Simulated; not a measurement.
# B: the cost of one run

Computed with an electronic-structure code (DFT PBE, scalar-relativistic, plane waves, PAW, unless a step's input says otherwise).

## 1. The structure to begin with

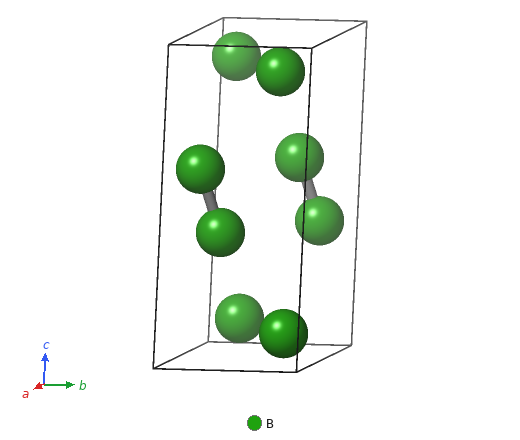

The starting structure, seen slightly off an axis (boron green). The cell drawn here is the conventional one.

Coordinates:

```xyz
4
Lattice="2.1907 -1.3065 0.0000 2.1907 1.3065 0.0000 -1.2226 0.0000 5.6691" Properties=species:S:1:pos:R:3 pbc="T T T"
B     3.3175   -0.4782    0.5652
B     0.4526   -0.4782    2.2693
B    -0.1587    0.4782    5.1039
B     2.7062    0.4782    3.3998
```

(A quick probe on a coarse mesh, which set the mesh and smearing, is not shown.)

## 3. Coarse relaxation

The input, input.yaml:

```yaml
crystal:
  lattice:
    - [2.1907171248, -1.3064640308, 0.0]
    - [2.1907171248, 1.3064640308, 0.0]
    - [-1.222595413, 0.0, 5.669089978]
  atoms:
    - { symbol: B, position: [0.968, 0.602, 0.0997] }
    - { symbol: B, position: [0.398, 0.032, 0.4003] }
    - { symbol: B, position: [0.032, 0.398, 0.9003] }
    - { symbol: B, position: [0.602, 0.968, 0.5997] }
basis:
  ecutwfc: 420
kpoints:
  mp_grid: { grid: [8, 8, 4] }
hamiltonian:
  xc: pbe
scf:
  occupations: { method: gaussian, width: 0.1 }
  lower_state_search: "off"
output:
  forces: true
  stress: true
  eigenvalues: true
relax:
  adjacent_minimum: "off"
  f_tol: 0.04
  max_steps: 70
  cell: { stress_tol: 0.4 }
```

**Question.** How long does this run take on 1 thread of an x86-64 CPU, shared host, and how much memory does it need?

About 12 s, with a peak of 0.34 GiB.
